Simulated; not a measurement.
# SbPt: one candidate structure

Where does SbPt go from the start given, caesium chloride type (Pm-3m, No. 221)?

Computed with an electronic-structure code (DFT r2SCAN, scalar-relativistic, plane waves, PAW, unless a step's input says otherwise).

## Step 1: The structure to begin with

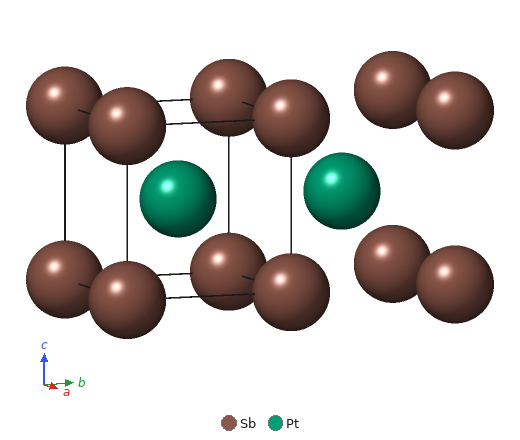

Start, viewed slightly off an axis; antimony brown, platinum teal. 1×2×1 cells are drawn. Atoms on the faces are drawn again on the opposite ones.

Structure file:

```
Sb Pt
1.0
     3.44809    0.00000    0.00000
     0.00000    3.44809    0.00000
     0.00000    0.00000    3.44809
Sb Pt
1 1
Cartesian
  0.0000 0.0000 0.0000
  1.7240 1.7240 1.7240
```

## Step 2: A first look at the start

Contents of input.yaml:

```yaml
crystal:
  lattice:
    - [3.4480896891, 0.0, 0.0]
    - [0.0, 3.4480896891, 0.0]
    - [0.0, 0.0, 3.4480896891]
  atoms:
    - { symbol: Sb, position: [0.0, 0.0, 0.0] }
    - { symbol: Pt, position: [0.5, 0.5, 0.5] }
basis:
  ecutwfc: 500
kpoints:
  mp_grid: { grid: [6, 6, 6] }
hamiltonian:
  xc: r2scan
scf:
  occupations: { method: gaussian, width: 0.1 }
  lower_state_search: "off"
output:
  forces: true
  stress: true
  eigenvalues: true
```

The run is started by

```console
dft run input.yaml --threads 1 --pin off --max-ram 2560MiB --backend cpu --events-out ev --progress --plain --runs-dir out
```

Log, cut to the lines that bear on the results:

```text
[...]
SCF converged after 7 iterations
Free energy (F): -19035.893620 eV
[...]
E sigma→0 (E₀):  -19035.892133 eV
Entropy (-TS):   -0.002975 eV (-1.487 meV/atom)
Fermi energy:    16.110949 eV
[...]
--- Forces (eV/Å), atoms counted from 1 ---
  atom   1  Sb    -0.00000000     0.00000000     0.00000000
  atom   2  Pt     0.00000000    -0.00000000    -0.00000000
[...]
--- Stress (GPa, compression-positive) ---
       -5.927951       0.000000       0.000000
       -0.000000      -5.927951       0.000000
        0.000000       0.000000      -5.927951
  P = ⅓ Tr σ = -5.9280 GPa (-59.280 kbar)
--- Band table (eV; the first three rows and the last of 20) ---
  k-point 0: bands = ["-83.8591", "-37.5179", "-37.5179", "-37.5179", "-14.0923", "-14.0923", "-14.0272", "-14.0272", "-14.0272", "3.1169", "12.1075", "12.1075", "13.8869", "13.8869", "13.8869", "16.6715", "16.6715", "16.6715", "18.8127", "24.5381", "24.5381"]
[...]
```

It took 4.8 s on 1 thread of Arm Neoverse V1, shared host; peak memory 0.38 GiB.

From the probe: pressure -5.9 GPa, largest force 0.00 eV/Å, gap on this mesh none (metal). Stress or forces are large, so a loose relaxation on a coarse mesh comes first.

## Step 3: Rough relaxation on the coarse mesh

input.yaml, as its differences from that of step 2:

```diff
@@ -21 +21,6 @@
   eigenvalues: true
+relax:
+  adjacent_minimum: "off"
+  f_tol: 0.04
+  max_steps: 70
+  cell: { stress_tol: 0.4 }
```

The run is started by

```console
dft run input.yaml --threads 1 --pin off --max-ram 2560MiB --backend cpu --events-out ev --progress --plain --runs-dir out
```

Log:

```text
Warning: RAYON_NUM_THREADS=1 ignored (pool sized by the plan → 1); use --threads N
Engine: dft, aarch64-unknown-linux-gnu
Pseudopotentials: kind: paw
Pseudopotential: Sb, paw, valence charge 15, recommended cutoff 500 eV (meta_gga), Sb.paw
Pseudopotential: Pt, paw, valence charge 18, recommended cutoff 500 eV (meta_gga), Pt.paw
Functional definition: r2SCAN
  parameter k0 = 0.174
  parameter k1 = 0.065
  parameter a1 = 4.9479
  exchange = r2scan_x(k0 = k0, k1 = k1, a1 = a1)
  correlation = r2scan_c
Crystal: 2 atoms, lattice volume = 40.995 Å³
Basis set: ecut = 500 eV, 1021 PW (Γ), exchange–correlation on 108×108×108 points (64 copies of the dense FFT grid, shifted against one another)
Bands: 21, of which v1, the nominal top of the filled ones, is band 17 counted from 1 (16 counted from 0)
Symmetry: 48 space group operations
Space group: Pm-3m (ITA 221), of the structure as read, at distance tolerance 3.4e-5 Å
k-points: 20 of 216
Non-local potential: Sb, projectors of the file, l = 0: 2, l = 1: 2, l = 2: 2, l = 3: 2
Non-local potential: Pt, projectors of the file, l = 0: 3, l = 1: 2, l = 2: 2, l = 3: 1
PAW form: soft (Blöchl's): semilocal exchange-correlation on the pseudo side does not see the compensation charge
PAW frozen core: Sb, regenerated for the run's functional (the file was generated under x = pbe(κ = 0.804, μ = 0.2195149727645171), c = pbe(β = 0.06672455060314922))
PAW frozen core: Pt, regenerated for the run's functional (the file was generated under x = pbe(κ = 0.804, μ = 0.2195149727645171), c = pbe(β = 0.06672455060314922))
PAW one-centre angular grid: Sb, 590 points (default); XC on 160 Gauss nodes
PAW one-centre angular grid: Pt, 590 points (default); XC on 160 Gauss nodes
Initial density: superposition of atomic densities (neutral atoms: chi_scale 0, normalization atom), corrected by the library's trained network
Initial wavefunctions: pseudopotential atomic-orbital guess
Functional: x = r2scan, c = r2scan; τ floored in thin density (d = 2e-4 eV/Å³)
SCF iter   1: F=-19035.858931 eV  HF=-19035.890572 eV  |F-HF|=3.16e-2  |Δ(HF+E_count)|=         —  Δρ=1.17e-2  dr2=5.52e-2  dr2_τ=7.39e-3  ethr=1.77e-3  ⟨swp⟩=5.7  Hψ=1999  notcnv=0
preconditioner: auto → Resta (q_TF=auto, 2.631 Å⁻¹)  ε∞=6.8  [insulator: Δε(μ)=0.160 eV  Ē_g=9.333 eV  σ=0.100 eV  W_gap=0.74  n_scr=18 (ndim 8)  ℏωp=22.5 eV  f_vac=0.000  D(μ)=0.56/eV (n_scr^D=0)  ε∞_Penn≈6.8]
SCF iter   2: F=-19035.893149 eV  HF=-19035.891800 eV  |F-HF|=1.35e-3  |Δ(HF+E_count)|=   1.23e-3  Δρ=4.00e-3  dr2=2.25e-3  dr2_τ=2.72e-3  ethr=1.67e-4  ⟨swp⟩=2.0  Hψ=832  notcnv=0  defer=11
SCF iter   3: F=-19035.893478 eV  HF=-19035.893175 eV  |F-HF|=3.03e-4  |Δ(HF+E_count)|=   1.37e-3  Δρ=2.16e-3  dr2=7.43e-4  dr2_τ=4.56e-5  ethr=6.80e-6  ⟨swp⟩=2.2  Hψ=621  notcnv=0  defer=11
SCF iter   4: F=-19035.893592 eV  HF=-19035.893576 eV  |F-HF|=1.58e-5  |Δ(HF+E_count)|=   4.02e-4  Δρ=2.92e-4  dr2=4.27e-5  dr2_τ=1.37e-6  ethr=2.25e-6  ⟨swp⟩=2.4  Hψ=702  notcnv=0  defer=11
SCF iter   5: F=-19035.893616 eV  HF=-19035.893616 eV  |F-HF|=4.50e-7  |Δ(HF+E_count)|=   3.96e-5  Δρ=1.27e-4  dr2=6.39e-6  dr2_τ=4.91e-7  ethr=1.29e-7  ⟨swp⟩=2.2  Hψ=634  notcnv=0  defer=11
SCF iter   6: F=-19035.893620 eV  HF=-19035.893620 eV  |F-HF|=1.57e-7  |Δ(HF+E_count)|=   3.65e-6  Δρ=2.24e-5  dr2=2.21e-7  dr2_τ=5.73e-9  ethr=1.94e-8  ⟨swp⟩=2.0  Hψ=555  notcnv=0  defer=11
SCF iter   7: F=-19035.893620 eV  HF=-19035.893620 eV  |F-HF|=2.52e-9  |Δ(HF+E_count)|=   3.11e-7  Δρ=4.35e-6  dr2=4.35e-9  dr2_τ=9.48e-10  ethr=3.03e-10  ⟨swp⟩=7.5  Hψ=1830  notcnv=0
SCF 1 converged in 7 iterations: F = -19035.893620 eV  dr2 = 4.35e-9
relax step   1: F+E_penalty+E_count = -19035.89362001 eV  Δ(F+E_penalty+E_count) = +0.000e0 eV  max|allowed force component| = 1.072e-29 eV/Å  Δτ_max = 0.0000 Å  P = -5.928 GPa  Ω = 40.995 Å³  (7 SCF iters, dr2 threshold 1.00e-7 eV, accepted)
Crystal: 2 atoms, lattice volume = 35.903 Å³
Basis set: ecut = 500 eV, 925 PW (Γ), exchange–correlation on 108×108×108 points (64 copies of the dense FFT grid, shifted against one another)
Initial density: handed on by an earlier stage of this run
Initial wavefunctions: those handed on with the density
iter 1 solved again at ethr=1.77e-4 eV; its pass at ethr=3.10e-3 eV (dr2=5.83e-2 eV) is discarded
SCF iter   1: F=-19035.754022 eV  HF=-19035.330223 eV  |F-HF|=4.24e-1  |Δ(HF+E_count)|=         —  Δρ=1.09e-2  dr2=5.93e-2  dr2_τ=6.11e-1  ethr=1.77e-4  ⟨swp⟩=1.0  Hψ=2512  notcnv=0
preconditioner: auto → none  [metal: Δε(μ)=0.041 eV  Ē_g=20.637 eV  σ=0.100 eV  W_gap=0.23  n_scr=6 (ndim 8)  ℏωp=31.0 eV  f_vac=0.000  D(μ)=1.00/eV (n_scr^D=6)]
SCF iter   2: F=-19035.764471 eV  HF=-19035.815792 eV  |F-HF|=5.13e-2  |Δ(HF+E_count)|=   4.86e-1  Δρ=1.05e-2  dr2=5.91e-2  dr2_τ=1.05e-2  ethr=1.77e-4  ⟨swp⟩=2.0  Hψ=902  notcnv=0
SCF iter   3: F=-19035.802839 eV  HF=-19035.802109 eV  |F-HF|=7.29e-4  |Δ(HF+E_count)|=   1.37e-2  Δρ=2.61e-3  dr2=8.81e-4  dr2_τ=8.31e-5  ethr=1.77e-4  ⟨swp⟩=1.9  Hψ=718  notcnv=0  defer=5
SCF iter   4: F=-19035.802849 eV  HF=-19035.803154 eV  |F-HF|=3.05e-4  |Δ(HF+E_count)|=   1.05e-3  Δρ=9.35e-4  dr2=3.96e-4  dr2_τ=2.83e-5  ethr=2.67e-6  ⟨swp⟩=2.0  Hψ=807  notcnv=0  defer=5
SCF iter   5: F=-19035.803100 eV  HF=-19035.803116 eV  |F-HF|=1.55e-5  |Δ(HF+E_count)|=   3.84e-5  Δρ=3.13e-4  dr2=3.37e-5  dr2_τ=2.40e-6  ethr=1.20e-6  ⟨swp⟩=2.8  Hψ=741  notcnv=0  defer=5
SCF iter   6: F=-19035.803136 eV  HF=-19035.803137 eV  |F-HF|=9.07e-7  |Δ(HF+E_count)|=   2.13e-5  Δρ=1.23e-4  dr2=4.54e-6  dr2_τ=3.81e-7  ethr=1.02e-7  ⟨swp⟩=2.2  Hψ=549  notcnv=0  defer=5
SCF iter   7: F=-19035.803139 eV  HF=-19035.803139 eV  |F-HF|=8.76e-8  |Δ(HF+E_count)|=   1.88e-6  Δρ=4.53e-5  dr2=6.35e-7  dr2_τ=4.18e-8  ethr=1.38e-8  ⟨swp⟩=2.0  Hψ=558  notcnv=0  defer=5
SCF iter   8: F=-19035.803139 eV  HF=-19035.803139 eV  |F-HF|=2.58e-9  |Δ(HF+E_count)|=   3.17e-7  Δρ=8.93e-6  dr2=2.75e-8  dr2_τ=1.61e-9  ethr=6.06e-10  ⟨swp⟩=6.8  Hψ=1960  notcnv=0
SCF 2 converged in 8 iterations: F = -19035.803139 eV  dr2 = 2.75e-8
relax step   2: F+E_penalty+E_count = -19035.80313914 eV  Δ(F+E_penalty+E_count) = +9.048e-2 eV  max|allowed force component| = 4.286e-29 eV/Å  Δτ_max = 0.0000 Å  P = +14.345 GPa  Ω = 35.903 Å³  energy of the carried Pulay correction = +1.263e-3 eV  (8 SCF iters, dr2 threshold 2.00e-7 eV, rejected (line search))
Crystal: 2 atoms, lattice volume = 39.363 Å³
iter 1 solved again at ethr=1.98e-4 eV; its pass at ethr=3.10e-3 eV (dr2=6.54e-2 eV) is discarded
SCF iter   1: F=-19035.870026 eV  HF=-19035.517790 eV  |F-HF|=3.52e-1  |Δ(HF+E_count)|=         —  Δρ=1.16e-2  dr2=6.62e-2  dr2_τ=3.12e-1  ethr=1.98e-4  ⟨swp⟩=1.0  Hψ=2497  notcnv=0
preconditioner: auto → Resta (q_TF=auto, 2.649 Å⁻¹)  ε∞=6.8  [insulator: Δε(μ)=0.176 eV  Ē_g=9.549 eV  σ=0.100 eV  W_gap=0.78  n_scr=18 (ndim 8)  ℏωp=22.9 eV  f_vac=0.000  D(μ)=0.48/eV (n_scr^D=0)  ε∞_Penn≈6.8]
SCF iter   2: F=-19035.924586 eV  HF=-19035.932093 eV  |F-HF|=7.51e-3  |Δ(HF+E_count)|=   4.14e-1  Δρ=5.47e-3  dr2=1.09e-2  dr2_τ=6.61e-3  ethr=1.98e-4  ⟨swp⟩=2.0  Hψ=900  notcnv=0
preconditioner: auto → Kerker (q_TF=auto, 2.649 Å⁻¹)  [metal: Δε(μ)=0.092 eV  Ē_g=9.566 eV  σ=0.100 eV  W_gap=0.48  n_scr=18 (ndim 8)  ℏωp=22.9 eV  f_vac=0.000  D(μ)=0.73/eV (n_scr^D=0)]
SCF iter   3: F=-19035.930444 eV  HF=-19035.930737 eV  |F-HF|=2.93e-4  |Δ(HF+E_count)|=   1.36e-3  Δρ=2.54e-3  dr2=1.35e-3  dr2_τ=1.90e-4  ethr=3.30e-5  ⟨swp⟩=1.2  Hψ=661  notcnv=0
SCF iter   4: F=-19035.930375 eV  HF=-19035.931114 eV  |F-HF|=7.39e-4  |Δ(HF+E_count)|=   3.77e-4  Δρ=1.33e-3  dr2=8.97e-4  dr2_τ=6.50e-5  ethr=4.09e-6  ⟨swp⟩=2.0  Hψ=799  notcnv=0
SCF iter   5: F=-19035.930865 eV  HF=-19035.930970 eV  |F-HF|=1.05e-4  |Δ(HF+E_count)|=   1.44e-4  Δρ=5.48e-4  dr2=1.39e-4  dr2_τ=3.69e-6  ethr=2.72e-6  ⟨swp⟩=1.6  Hψ=530  notcnv=0
SCF iter   6: F=-19035.930944 eV  HF=-19035.930952 eV  |F-HF|=8.07e-6  |Δ(HF+E_count)|=   1.85e-5  Δρ=1.82e-4  dr2=1.28e-5  dr2_τ=6.02e-7  ethr=4.22e-7  ⟨swp⟩=1.9  Hψ=557  notcnv=0
SCF iter   7: F=-19035.930951 eV  HF=-19035.930953 eV  |F-HF|=1.12e-6  |Δ(HF+E_count)|=   9.23e-7  Δρ=6.89e-5  dr2=1.81e-6  dr2_τ=1.17e-7  ethr=3.89e-8  ⟨swp⟩=2.4  Hψ=742  notcnv=0
SCF iter   8: F=-19035.930955 eV  HF=-19035.930955 eV  |F-HF|=1.07e-7  |Δ(HF+E_count)|=   2.07e-6  Δρ=1.89e-5  dr2=1.52e-7  dr2_τ=9.18e-9  ethr=5.47e-9  ⟨swp⟩=2.4  Hψ=611  notcnv=0
SCF iter   9: F=-19035.930955 eV  HF=-19035.930955 eV  |F-HF|=1.49e-8  |Δ(HF+E_count)|=   2.48e-8  Δρ=6.77e-6  dr2=1.98e-8  dr2_τ=1.39e-9  ethr=4.60e-10  ⟨swp⟩=2.3  Hψ=571  notcnv=0
SCF iter  10: F=-19035.930955 eV  HF=-19035.930955 eV  |F-HF|=1.46e-11  |Δ(HF+E_count)|=   4.24e-9  Δρ=2.47e-7  dr2=1.23e-11  dr2_τ=1.03e-12  ethr=3.88e-12  ⟨swp⟩=5.0  Hψ=1817  notcnv=0
SCF 3 converged in 10 iterations: F = -19035.930955 eV  dr2 = 1.23e-11
relax step   3: F+E_penalty+E_count = -19035.93095464 eV  Δ(F+E_penalty+E_count) = -3.733e-2 eV  max|allowed force component| = 1.052e-30 eV/Å  Δτ_max = 0.0000 Å  P = -1.096 GPa  Ω = 39.363 Å³  energy of the carried Pulay correction = +3.873e-4 eV  (10 SCF iters, accepted)
Crystal: 2 atoms, lattice volume = 39.052 Å³
iter 1 solved again at ethr=1.27e-6 eV; its pass at ethr=3.10e-3 eV (dr2=4.21e-4 eV) is discarded
SCF iter   1: F=-19035.931756 eV  HF=-19035.929218 eV  |F-HF|=2.54e-3  |Δ(HF+E_count)|=         —  Δρ=8.49e-4  dr2=3.85e-4  dr2_τ=2.21e-3  ethr=1.27e-6  ⟨swp⟩=2.0  Hψ=2396  notcnv=0
preconditioner: auto → Kerker (q_TF=auto, 2.653 Å⁻¹)  [metal: Δε(μ)=0.082 eV  Ē_g=9.648 eV  σ=0.100 eV  W_gap=0.43  n_scr=18 (ndim 8)  ℏωp=23.0 eV  f_vac=0.000  D(μ)=0.76/eV (n_scr^D=6)]
SCF iter   2: F=-19035.932105 eV  HF=-19035.932104 eV  |F-HF|=1.33e-6  |Δ(HF+E_count)|=   2.89e-3  Δρ=2.57e-4  dr2=1.38e-5  dr2_τ=2.25e-5  ethr=1.17e-6  ⟨swp⟩=2.0  Hψ=787  notcnv=0
SCF iter   3: F=-19035.932111 eV  HF=-19035.932111 eV  |F-HF|=8.14e-7  |Δ(HF+E_count)|=   6.99e-6  Δρ=1.46e-4  dr2=4.31e-6  dr2_τ=5.25e-7  ethr=4.17e-8  ⟨swp⟩=1.6  Hψ=545  notcnv=0
SCF iter   4: F=-19035.932112 eV  HF=-19035.932112 eV  |F-HF|=2.97e-7  |Δ(HF+E_count)|=   1.78e-6  Δρ=3.29e-5  dr2=5.19e-7  dr2_τ=3.19e-8  ethr=1.31e-8  ⟨swp⟩=2.0  Hψ=724  notcnv=0
SCF iter   5: F=-19035.932112 eV  HF=-19035.932112 eV  |F-HF|=1.17e-8  |Δ(HF+E_count)|=   1.55e-8  Δρ=5.16e-6  dr2=8.07e-9  dr2_τ=6.09e-10  ethr=6.06e-10  ⟨swp⟩=5.2  Hψ=1853  notcnv=0
SCF 4 converged in 5 iterations: F = -19035.932112 eV  dr2 = 8.07e-9
relax step   4: F+E_penalty+E_count = -19035.93211233 eV  Δ(F+E_penalty+E_count) = -1.158e-3 eV  max|allowed force component| = 3.155e-30 eV/Å  Δτ_max = 0.0000 Å  P = -0.010 GPa  Ω = 39.052 Å³  energy of the carried Pulay correction = +4.628e-4 eV  (5 SCF iters, dr2 threshold 2.00e-7 eV, accepted)
Basis set: ecut = 500 eV, 1021 PW (Γ), exchange–correlation on 100×100×100 points (64 copies of the dense FFT grid, shifted against one another)
Initial wavefunctions: pseudopotential atomic-orbital guess (no wavefunctions were taken with the density)
iter 1 solved again at ethr=1.04e-8 eV; its pass at ethr=3.10e-3 eV (dr2=3.43e-6 eV) is discarded
SCF iter   1: F=-19035.931689 eV  HF=-19035.931688 eV  |F-HF|=8.25e-7  |Δ(HF+E_count)|=         —  Δρ=8.49e-5  dr2=3.46e-7  dr2_τ=4.18e-6  ethr=1.04e-8  ⟨swp⟩=4.0  Hψ=3368  notcnv=0
preconditioner: auto → Kerker (q_TF=auto, 2.653 Å⁻¹)  [metal: Δε(μ)=0.085 eV  Ē_g=9.646 eV  σ=0.100 eV  W_gap=0.44  n_scr=18 (ndim 8)  ℏωp=23.0 eV  f_vac=0.000  D(μ)=0.75/eV (n_scr^D=6)]
SCF iter   2: F=-19035.931689 eV  HF=-19035.931689 eV  |F-HF|=2.00e-7  |Δ(HF+E_count)|=   4.72e-7  Δρ=4.43e-5  dr2=9.29e-8  dr2_τ=1.16e-7  ethr=1.05e-9  ⟨swp⟩=2.0  Hψ=744  notcnv=0
SCF iter   3: F=-19035.931689 eV  HF=-19035.931689 eV  |F-HF|=4.09e-9  |Δ(HF+E_count)|=   2.12e-7  Δρ=3.33e-6  dr2=1.47e-9  dr2_τ=1.49e-9  ethr=2.82e-10  ⟨swp⟩=2.0  Hψ=568  notcnv=0
SCF iter   4: F=-19035.931689 eV  HF=-19035.931689 eV  |F-HF|=4.73e-10  |Δ(HF+E_count)|=   4.31e-9  Δρ=9.56e-7  dr2=3.23e-10  dr2_τ=1.14e-11  ethr=3.88e-12  ⟨swp⟩=5.2  Hψ=1548  notcnv=0
SCF 5 converged in 4 iterations: F = -19035.931689 eV  dr2 = 3.23e-10
relax step   5: F+E_penalty+E_count = -19035.93168899 eV  Δ(F+E_penalty+E_count) = +4.233e-4 eV  max|allowed force component| = 4.733e-30 eV/Å  Δτ_max = 0.0000 Å  P = -0.019 GPa  Ω = 39.052 Å³  stress off target by 1.91e-2 GPa  SCF on the basis re-selected at this cell (its energy is not comparable with the rows above)  (4 SCF iters)
basis re-selected at this cell: Δ(F+E_penalty+E_count) = +4.233e-4 eV, ΔP = -0.009 GPa vs the last step (what re-selecting the basis moved, of the pressure what is left beyond the Pulay correction that the steps carried, after the strain that the cell walked since its last selection, with what the two solves' SCF thresholds leave and, on support functions, any second-order correction that the steps lacked; it is no measure of the basis error at this ecutwfc). The dense FFT grid was sized anew with the basis: this SCF ran on 25×25×25 points, the steps before it on 27×27×27, so part of this shift can come from that change (see relax.cell in the input reference). This SCF's stress stands 1.91e-2 GPa from its target on what of the cell is left free (relax.cell.stress_tol is 4.00e-1 GPa) and its largest allowed force component is 4.73e-30 eV/Å (relax.f_tol is 4.00e-2 eV/Å): within both
SCF converged after 4 iterations
Free energy (F): -19035.931689 eV
Harris-Foulkes:  -19035.931689 eV  (|F-HF|=4.73e-10)
Internal energy: -19035.927949 eV  (E = F + TS)
E sigma→0 (E₀):  -19035.929819 eV
Entropy (-TS):   -0.003740 eV (-1.870 meV/atom)
Fermi energy:    17.248428 eV
--- Per-component energies (eV) ---
  E_band       = -322.559274
  E_kinetic    = 846.775168
  E_local      = -3010.882768  (includes V_loc(G=0)·N_el)
  E_nonlocal   = 566.456697
  E_hartree    = 1246.383575
  E_xc         = -377.976266
  E_vxc        = -441.589223  (∫ρ·V_xc dr)
  E_paw        = -14082.369501  (= ΣΔE_a)
  E_vpaw       = -804.977096  (= ΣTr[D̂ρ^β])
  E_aug_tail   = 0.000142  (compensation charges beyond the density's cutoff)
  E_vtau       = 28.891017  (kinetic-family band-sum trace: ∫τ·v_τ [+ j·A + Jᵃ·Aᵃ] dr)
  E_ewald      = -4224.589539
  E_core_change = 0.274543  (= ΣΔE_core)
  E_smearing   = -0.003740  (= −TS)
  E_closure    = -0.000000  (closes the sum)
  Σ components = -19035.931689   (vs F -19035.931689, Δ=0.00e0)
--- Forces (eV/Å), atoms counted from 1 ---
  atom   1  Sb     0.00000000     0.00000000     0.00000000
  atom   2  Pt     0.00000000     0.00000000     0.00000000
  max |Σ_I F_I| component: 1.05e-29 eV/Å
--- Stress (GPa, compression-positive) ---
       -0.019090      -0.000000       0.000000
       -0.000000      -0.019090       0.000000
        0.000000       0.000000      -0.019090
  P = ⅓ Tr σ = -0.0191 GPa (-0.191 kbar)
--- Band table (eV; the first three rows and the last of 20) ---
  k-point 0: bands = ["-82.9356", "-36.5984", "-36.5984", "-36.5984", "-13.0550", "-13.0550", "-12.9782", "-12.9782", "-12.9782", "3.7501", "12.8692", "12.8692", "14.8175", "14.8175", "14.8175", "17.7452", "17.7452", "17.7452", "20.3142", "25.7850", "25.7850"]
  k-point 1: bands = ["-82.9355", "-36.6049", "-36.5979", "-36.5979", "-13.0541", "-13.0373", "-12.9827", "-12.9827", "-12.9774", "4.1496", "12.5800", "12.9397", "14.2745", "14.2745", "14.8264", "15.8402", "18.7279", "18.7279", "21.9496", "25.3005", "27.3959"]
  k-point 2: bands = ["-82.9352", "-36.6180", "-36.5969", "-36.5969", "-13.0522", "-13.0016", "-12.9917", "-12.9917", "-12.9759", "5.2688", "10.6254", "13.0878", "13.5727", "13.5727", "14.8442", "15.4375", "20.7224", "20.7224", "23.0835", "24.4288", "27.2139"]
  k-point 19: bands = ["-82.9340", "-36.6197", "-36.6197", "-36.6197", "-13.0172", "-13.0172", "-13.0172", "-12.9437", "-12.9437", "10.1734", "10.9190", "10.9190", "10.9190", "15.6942", "15.6942", "19.0563", "19.0563", "19.0563", "19.4872", "19.8559", "19.8559"]
--- Relaxed structure (4 steps of the walk, 3 accepted, 1 SCFs on fresh bases) ---
  F+E_penalty+E_count = -19035.93168899 eV   max|allowed force component| = 4.733e-30 eV/Å   (the final SCF, on the basis selected at the relaxed cell)
  cell:  # Å, volume = 39.0520 Å³
    - [3.3927186343347895, -6.419766481290786e-35, -3.2098832406453924e-35]
    - [3.2098832406453932e-34, 3.3927186343347895, -6.419766481290786e-35]
    - [-1.6049416203226964e-34, -6.419766481290786e-35, 3.3927186343347895]
  atoms:
    - { symbol: Sb, position: [2.116658834241852e-48, 8.466635336967407e-48, 2.926047721682624e-98] }
    - { symbol: Pt, position: [0.5, 0.5, 0.5] }
```

It took 20 s on 1 thread of Arm Neoverse V1, shared host; peak memory 0.4 GiB.

Relaxation path:

| step | energy from step 1 (eV/cell) | largest force component (eV/Å) | pressure (GPa) | volume (Å³) |
| --- | --- | --- | --- | --- |
| 1 | 0.0000 | 0.0000 | -5.93 | 41.00 |
| 2 | 0.0905 | 0.0000 | 14.35 | 35.90 |
| 3 | -0.0373 | 0.0000 | -1.10 | 39.36 |
| 4 | -0.0385 | 0.0000 | -0.01 | 39.05 |
| 5 | -0.0381 | 0.0000 | -0.02 | 39.05 |

Step 1 is the start. Step 5 repeats the geometry before it on a plane-wave basis chosen anew for that cell, so its energy need not be comparable with the rows above. Step 2 was tried and not accepted.

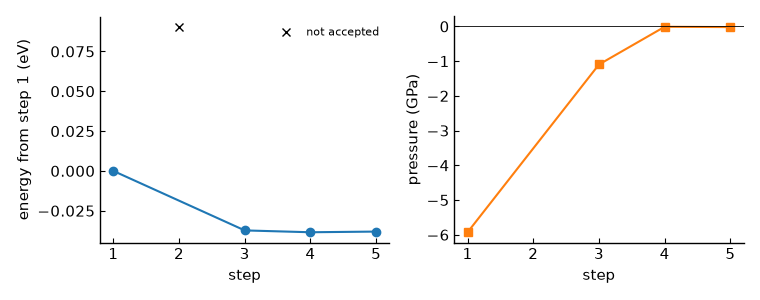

Energy and pressure along the relaxation.

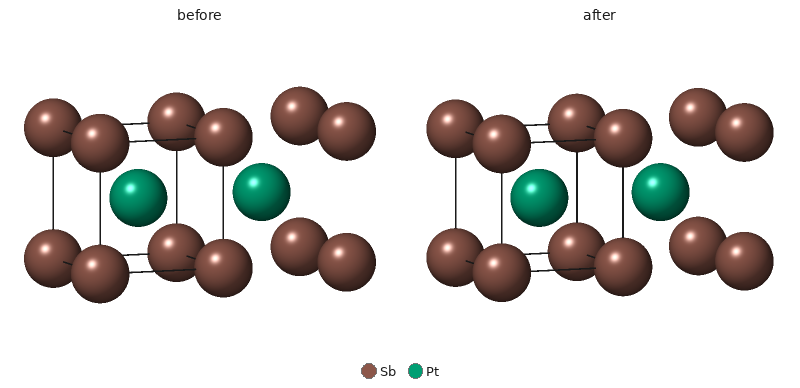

The structure before (left) and after (right) the relaxation, drawn at the same scale. The change is too small to see at this scale.

|  | before | after | change |
| --- | --- | --- | --- |
| a (Å) | 3.448 | 3.393 | -1.6 % |
| b (Å) | 3.448 | 3.393 | -1.6 % |
| c (Å) | 3.448 | 3.393 | -1.6 % |
| volume (Å³/atom) | 20.50 | 19.53 | -4.7 % |
| shortest distance (Å) | 2.986 | 2.938 | -1.6 % |
| space group (0.01 Å) | Pm-3m | Pm-3m | same |

The run keeps the 48 symmetry operations of the start, so it could not have lowered the symmetry.

(Continued in part 2 of 2.)
